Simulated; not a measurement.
# Single-point calculation of Si

The run: single-point calculation of Si (3 atoms in the cell). Method and program: DFT PBE, scalar-relativistic, plane waves, PAW, no spin polarisation.

The structure was made by a generator, so it may or may not be a known phase. Figures and captions count atoms from 1; the log counts them from 0 in places.

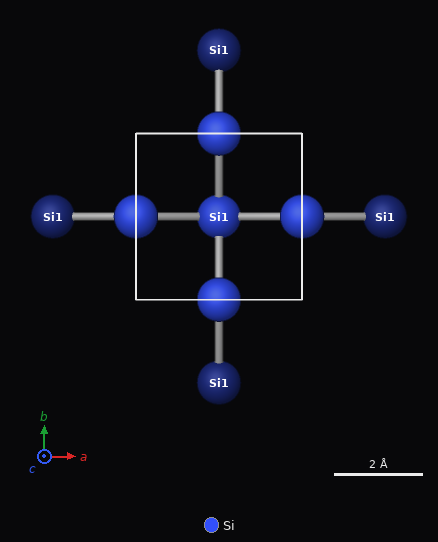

**Figure 1.** The structure as given in the input (ball-and-stick view of the cell of the calculation, along the c axis; neighbours outside the cell are drawn fainter; atoms are numbered from 1 in the order of the input). An atom can appear more than once, as a periodic image. Near neighbours in the periodic cell (some may lie outside the picture): Si has 4 Si at 2.01 Å; Si has 2 Si at 2.01 Å.

The input:
```yaml
crystal:
  lattice:
    - [3.79399943, 0.0, 0.0]
    - [0.0, 3.79399943, 0.0]
    - [0.0, 0.0, 4.53644814]
  atoms:
    - { symbol: Si, position: [0.5, 0.5, 0.44790235] }
    - { symbol: Si, position: [0.5, 0.0, 0.5921486] }
    - { symbol: Si, position: [0.0, 0.5, 0.5921486] }
basis:
  ecutwfc: 420
kpoints:
  mp_grid: { grid: [4, 4, 4] }
hamiltonian:
  xc: pbe
scf:
  occupations: { method: gaussian, width: 0.1 }
  lower_state_search: "off"
output:
  forces: true
  stress: true
  eigenvalues: true
```

Run on 1 thread of AMD EPYC (Zen 5), 160 GiB of memory available, shared host.

Launch command:
```bash
dft run input.yaml --threads 1 --pin off --max-ram 2560MiB --backend cpu --events-out ev --progress --plain --runs-dir out
```

What the program printed:
```
Engine: dft, x86_64-unknown-linux-gnu
Pseudopotentials: kind: paw
Pseudopotential: Si, paw, valence charge 4, recommended cutoff 420 eV (normal), Si.paw
Functional definition: PBE
  parameter kappa = 0.804
  parameter beta = 0.06672455060314922
  exchange = pbe_x(kappa = kappa, mu = beta*pi^2/3)
  correlation = pbe_c(beta = beta)
Crystal: 3 atoms, lattice volume = 65.300 Å³
Basis set: ecut = 420 eV, 1279 PW (Γ), exchange–correlation on 54×54×64 points (8 copies of the dense FFT grid, shifted against one another)
Bands: 10, of which v1, the nominal top of the filled ones, is band 6 counted from 1 (5 counted from 0)
Symmetry: 8 space group operations
Space group: P4mm (ITA 99), of the structure as read, at distance tolerance 4.0e-5 Å
k-points: 18 of 64 (time reversal used)
Non-local potential: Si, projectors of the file, l = 0: 2, l = 1: 2, l = 2: 2
PAW form: soft (Blöchl's): semilocal exchange-correlation on the pseudo side does not see the compensation charge
PAW one-centre angular grid: Si, 110 points (default); XC on 64 Gauss nodes
Initial density: superposition of atomic densities (neutral atoms: chi_scale 0, normalization atom), corrected by the library's trained network
Initial wavefunctions: pseudopotential atomic-orbital guess
Functional: x = pbe(κ = 0.804, μ = 0.2195149727645171), c = pbe(β = 0.06672455060314922)
SCF iter   1: F=—  HF=-1900.922258 eV  |F-HF|=—  |Δ(HF+E_count)|=         —  Δρ=4.88e-3  dr2=2.20e-2  ethr=1.77e-3  ⟨swp⟩=6.7  Hψ=1565  notcnv=0
preconditioner: auto → none  [metal: Δε(μ)=0.063 eV  Ē_g=8.493 eV  σ=0.100 eV  W_gap=0.34  n_scr=6 (ndim 8)  ℏωp=15.9 eV  f_vac=0.009  D(μ)=2.51/eV (n_scr^D=18)  sad-step TF]
SCF iter   2: F=—  HF=-1900.920545 eV  |F-HF|=—  |Δ(HF+E_count)|=   1.71e-3  Δρ=2.66e-3  dr2=7.09e-3  ethr=1.83e-4  ⟨swp⟩=1.0  Hψ=324  notcnv=0
SCF iter   3: F=—  HF=-1900.920792 eV  |F-HF|=—  |Δ(HF+E_count)|=   2.47e-4  Δρ=6.12e-4  dr2=6.27e-4  ethr=5.91e-5  ⟨swp⟩=2.7  Hψ=285  notcnv=0
SCF iter   4: F=—  HF=-1900.920642 eV  |F-HF|=—  |Δ(HF+E_count)|=   1.49e-4  Δρ=1.99e-4  dr2=5.93e-5  ethr=5.23e-6  ⟨swp⟩=2.7  Hψ=290  notcnv=0
SCF iter   5: F=—  HF=-1900.920638 eV  |F-HF|=—  |Δ(HF+E_count)|=   4.61e-6  Δρ=1.10e-4  dr2=2.34e-5  ethr=4.94e-7  ⟨swp⟩=2.3  Hψ=290  notcnv=0
SCF iter   6: F=—  HF=-1900.920633 eV  |F-HF|=—  |Δ(HF+E_count)|=   4.17e-6  Δρ=2.26e-5  dr2=6.80e-7  ethr=1.95e-7  ⟨swp⟩=2.4  Hψ=260  notcnv=0
SCF iter   7: F=-1900.920634 eV  HF=-1900.920634 eV  |F-HF|=1.10e-8  |Δ(HF+E_count)|=   1.16e-7  Δρ=3.86e-6  dr2=1.10e-8  ethr=8.33e-10  ⟨swp⟩=6.9  Hψ=1072  notcnv=0
SCF 1 converged in 7 iterations: F = -1900.920634 eV  dr2 = 1.10e-8
  greatest PAW one-centre occupation: 0.723 electrons in one spin orbital (limit 2), on the Si atom at site 0 (counted from 0), in its partial waves of l = 0
SCF converged after 7 iterations
Free energy (F): -1900.920634 eV
Harris-Foulkes:  -1900.920634 eV  (|F-HF|=1.10e-8)
Internal energy: -1900.909128 eV  (E = F + TS)
E sigma→0 (E₀):  -1900.914881 eV
Entropy (-TS):   -0.011505 eV (-3.835 meV/atom)
Fermi energy:    5.516518 eV
--- Per-component energies (eV) ---
  E_band       = -6.123759
  E_kinetic    = 133.331488
  E_local      = -208.791705  (includes V_loc(G=0)·N_el)
  E_nonlocal   = 85.604011
  E_hartree    = 68.601591
  E_xc         = -170.253971
  E_vxc        = -145.890062  (∫ρ·V_xc dr)
  E_paw        = -1538.817100  (= ΣΔE_a)
  E_vpaw       = -7.581462  (= ΣTr[D̂ρ^β])
  E_aug_tail   = 0.000020  (compensation charges beyond the density's cutoff)
  E_ewald      = -270.583461
  E_smearing   = -0.011505  (= −TS)
  E_closure    = -0.000000  (closes the sum)
  Σ components = -1900.920634   (vs F -1900.920634, Δ=0.00e0)
--- Forces (eV/Å), atoms counted from 1 ---
  atom   1  Si    -0.00000000     0.00000000    -7.84687453
  atom   2  Si    -0.00000000     0.00000000     3.92338909
  atom   3  Si     0.00000000     0.00000000     3.92338909
  max |Σ_I F_I| component: 9.63e-5 eV/Å
--- Stress (GPa, compression-positive) ---
       45.145643       0.000000      -0.000000
        0.000000      45.145643       0.000000
       -0.000000       0.000000      10.721636
  P = ⅓ Tr σ = 33.6710 GPa (336.710 kbar)
--- Band table (eV; the first three rows and the last of 18) ---
  k-point 0: bands = ["-8.6877", "-0.2548", "-0.2548", "0.8480", "1.7127", "4.2967", "5.6250", "8.8281", "9.5658", "9.5658"]
  k-point 1: bands = ["-8.6297", "-0.2228", "-0.2228", "0.0701", "1.7886", "4.5420", "7.1031", "8.3717", "9.3087", "9.3087"]
  k-point 2: bands = ["-8.5692", "-0.4960", "-0.1903", "-0.1903", "1.8690", "4.6761", "7.9700", "8.9622", "9.0274", "9.0274"]
  k-point 17: bands = ["-5.5245", "-3.8017", "-3.8017", "0.2034", "3.0388", "3.9980", "3.9980", "8.2431", "10.2038", "13.1070"]
```

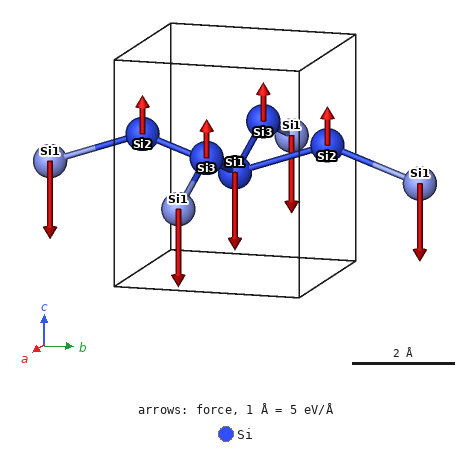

**Figure 2.** Forces on the atoms as red arrows (ball-and-stick view of the cell of the calculation, seen slightly off an axis; neighbours outside the cell are drawn fainter; atoms are numbered from 1 in the order of the input). The largest act on Si1 (7.85 eV/Å); Si2, Si3 (3.92 eV/Å). The geometry is not a stationary point of this energy.

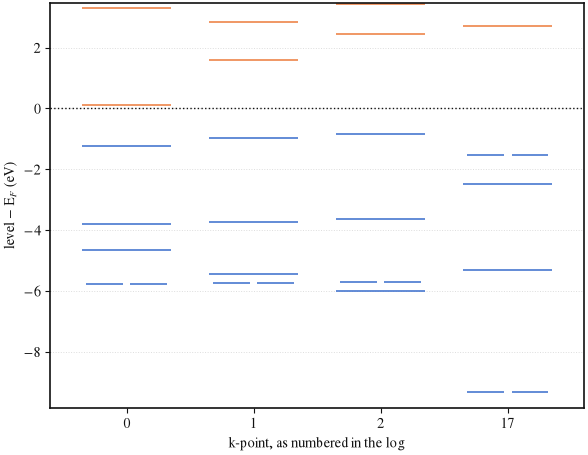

**Figure 3.** Kohn–Sham levels near the Fermi level (dotted) at the few k-points that the log prints; levels within 0.02 eV of each other stand side by side. The system is metallic on the full mesh.

Summary:

| quantity | value |
| --- | --- |
| outcome | converged |
| space group (tolerance 0.01 Å) | P4mm (99) |
| electrons treated | 12 |
| free energy | −1900.9206 eV |
| Fermi energy | 5.517 eV |
| gap on the k-point mesh | none (metallic) |
| pressure | 33.67 GPa |
| largest force (length of the vector) | 7.847 eV/Å |
| wall time | 0.61 s |
| peak memory | 0.35 GiB |
